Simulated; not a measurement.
A series of calculations on CH5BFNSi

### Relaxation

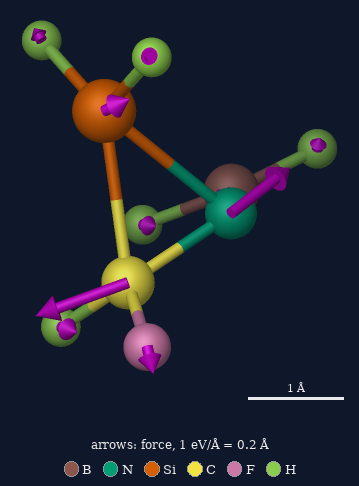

Starting geometry of CH$_{5}$BFNSi with the computed forces as purple arrows. Style: ball-and-stick. Shown from a free direction.

The run was meant to prepare an end point of a later path (torsion) calculation, from a guessed geometry; whether the relaxed structure still is that end point isn't judged here.

The calculation used RKS LDA/STO-3G.

Input
```yaml
crystal:
  periodic: [false, false, false]
  atoms:
    - { symbol: B, position_ang: [0.1227, 1.2839, 0.8461] }
    - { symbol: "N", position_ang: [0.7963, 0.2602, 0.0059] }
    - { symbol: Si, position_ang: [-0.1628, -1.3177, 0.206] }
    - { symbol: C, position_ang: [0.1175, -0.1203, -1.1572] }
    - { symbol: F, position_ang: [0.8733, -0.5949, -2.1786] }
    - { symbol: H, position_ang: [0.6191, 1.8254, 1.7637] }
    - { symbol: H, position_ang: [-0.9963, 1.691, 0.5768] }
    - { symbol: H, position_ang: [-1.2677, -1.1407, 1.0846] }
    - { symbol: H, position_ang: [0.8089, -2.4369, 0.2731] }
    - { symbol: H, position_ang: [-0.8279, 0.4988, -1.4175] }
basis:
  gaussian: { orbitals: STO-3G }
hamiltonian:
  xc: lda
relax:
  f_tol: 0.015
  max_steps: 40
```

Run as
```bash
dft run input.yaml --threads 1 --pin off --max-ram 2048MiB --backend cpu --events-out ev --progress --plain --runs-dir out
```

### Is this structure relaxed? If not, where do the atoms go?

It isn't relaxed: the largest force vector, on C4, is 5.19 eV/Å. The final displacements have little in common with the starting forces (cosine between the two patterns 0.16). After 15 geometry steps the energy has fallen by 39.1 kcal/mol. Largest force component: 4.3 eV/Å at the start, 0.0097 eV/Å at the end. The atom that moves furthest after the best rigid fit is H7 (1.62 Å). Largest moves by element: H 1.62 Å, N 0.82 Å, F 0.55 Å, C 0.33 Å, B 0.28 Å, Si 0.16 Å. Some distances before and after: B1–Si3 2.694 → 3.059 Å, N2–C4 1.399 → 1.515 Å, B1–N2 1.486 → 1.377 Å, N2–Si3 1.857 → 1.764 Å. Bond angles that change, for instance: B1–N2–Si3 106.9° → 153.6°, B1–N2–C4 115.9° → 136.4°, Si3–C4–F5 114.6° → 124.9°. The run took roughly 40 core-seconds on a shared host.

Limits of the set-up: STO-3G is a minimal basis, so the numbers are rough.

### Relaxation

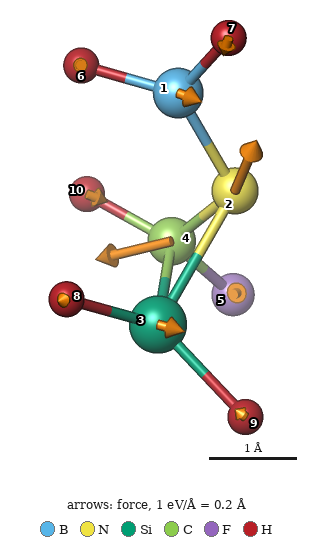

Starting geometry of CH₅BFNSi with the computed forces as orange arrows. The picture is a ball-and-stick view, seen from a free direction.

The run was meant to prepare an end point of a later path (torsion) calculation, from a guessed geometry; whether the relaxed structure still is that end point isn't judged here.

Theory: RKS LDA/STO-3G.

Input
```yaml
crystal:
  periodic: [false, false, false]
  atoms:
    - { symbol: B, position_ang: [0.1227, 1.2839, 0.8461] }
    - { symbol: "N", position_ang: [0.7963, 0.2602, 0.0059] }
    - { symbol: Si, position_ang: [2.24428, 1.09512, -0.804] }
    - { symbol: C, position_ang: [2.03013, -0.2028, 0.4767] }
    - { symbol: F, position_ang: [2.4052, -1.44683, 0.08754] }
    - { symbol: H, position_ang: [0.6191, 1.8254, 1.7637] }
    - { symbol: H, position_ang: [-0.9963, 1.691, 0.5768] }
    - { symbol: H, position_ang: [2.33394, 2.46103, -0.41626] }
    - { symbol: H, position_ang: [2.33678, 0.59701, -2.1985] }
    - { symbol: H, position_ang: [2.33362, 0.15364, 1.53767] }
basis:
  gaussian: { orbitals: STO-3G }
hamiltonian:
  xc: lda
relax:
  f_tol: 0.015
  max_steps: 40
```

Run as
```bash
dft run input.yaml --threads 1 --pin off --max-ram 2048MiB --backend cpu --events-out ev --progress --plain --runs-dir out
```

Question: Is this structure relaxed? If not, where do the atoms go?

Answer: It isn't relaxed: the largest force vector, on C4, is 5.19 eV/Å. The final displacements have little in common with the starting forces (cosine between the two patterns 0.13). Over 14 accepted moves (16 points after the start) the energy falls by 1.699 eV. The largest force component goes from 4.3 to 0.0096 eV/Å. The line search rejected the trial steps at points 11, 15 of the run, counted from 0. The atom that moves furthest after the best rigid fit is H6 (1.64 Å). Largest moves by element: H 1.64 Å, N 0.81 Å, F 0.57 Å, C 0.32 Å, B 0.27 Å, Si 0.17 Å. Among the contacts that change: B1–Si3 2.694 → 3.059 Å, N2–C4 1.399 → 1.515 Å, B1–N2 1.486 → 1.377 Å, N2–Si3 1.857 → 1.763 Å. Among the angles between lasting bonds that change: B1–N2–Si3 106.9° → 153.6°, B1–N2–C4 115.9° → 136.4°, Si3–C4–F5 114.6° → 124.8°.

Limits of the set-up: STO-3G is a minimal basis, so the numbers are rough.

### Path

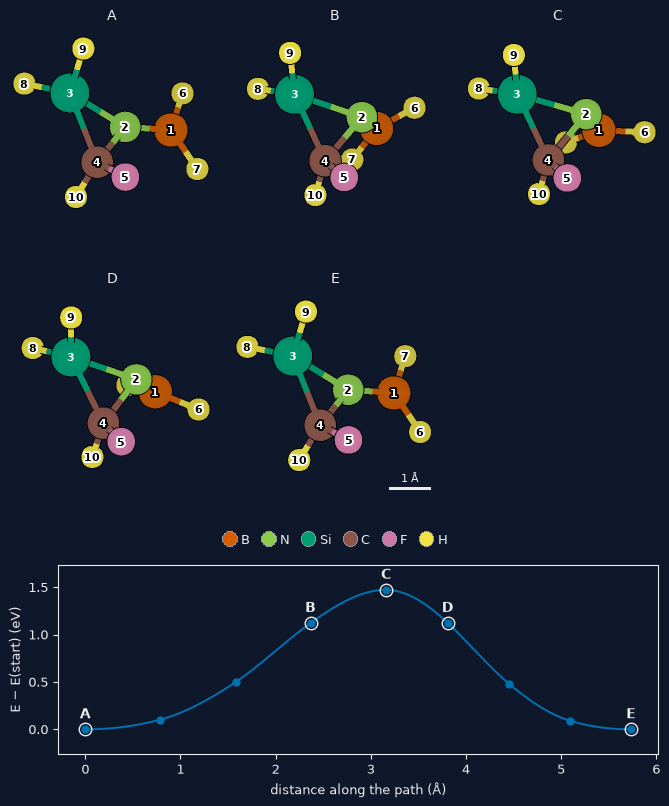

NEB run on CH₅BFNSi. Images are numbered from 0 (start) to 8 (end). Frames A to E are images 0, 3, 4, 5, 8. Style: ball-and-stick. Shown at a tilt.

Computed with an electronic-structure code, RKS LDA/STO-3G. Run with 7 movable images; climbing image; force threshold 0.05 eV/Å; iteration limit 60; starting path through a guess of the saddle point.

**Describe the mechanism and the energy profile.**

The two ends have the same energy, and the highest point, image 4, lies 1.47 eV above the start. The motion is a rotation about the B1–N2 bond by about 180°. No bond forms or breaks between the ends. Among the angles between lasting bonds that change up to the highest image: B1–N2–Si3 153.6° → 116.7°, B1–N2–C4 136.4° → 107.3°. The band converged in 21 iterations. The largest component of the band force went from 150 to 0.041 eV/Å. The climbing image converged on the top of the path. Its vibrational analysis gives one imaginary mode (582i cm⁻¹), as a transition state must have.

Limits of the set-up: STO-3G is a minimal basis, so the numbers are rough.

The run took of the order of 3 core-minutes on a shared host.
